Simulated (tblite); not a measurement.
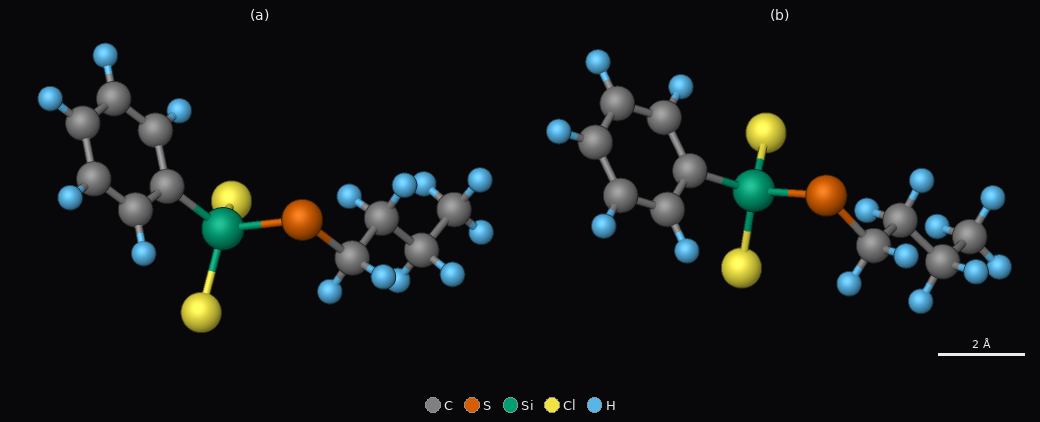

The structure of C$_{10}$H$_{14}$Cl$_{2}$SSi before (left) and after (right) a relaxation, at one scale.

A ball-and-stick model, seen at a tilt.

These are results of GFN2-xTB geometry optimisation, gas phase (tblite 0.8.0), not measurements. 

Q: What changed between the two?

A: After 218 geometry steps the energy has fallen by 1.50 kcal/mol. The atom that moves furthest after the best rigid fit is a Cl atom (1.64 Å). By element the largest moves are Cl 1.64 Å, H 1.04 Å, Si 0.97 Å, C 0.65 Å, S 0.58 Å. Some distances before and after: C–H 1.069 → 1.089 Å, C–H 1.106 → 1.092 Å, C–Si 1.872 → 1.883 Å, C–S 1.842 → 1.833 Å. Among other motions, torsion angles change about S–Si by about 30°, C–S by about 20°.

The GFN2-xTB geometry optimisation behind this (28 atoms in its input) took 5.4 s of wall time on 2 threads of Intel Xeon Platinum 8488C, with a peak memory of 0.19 GiB. The host was shared with other jobs.
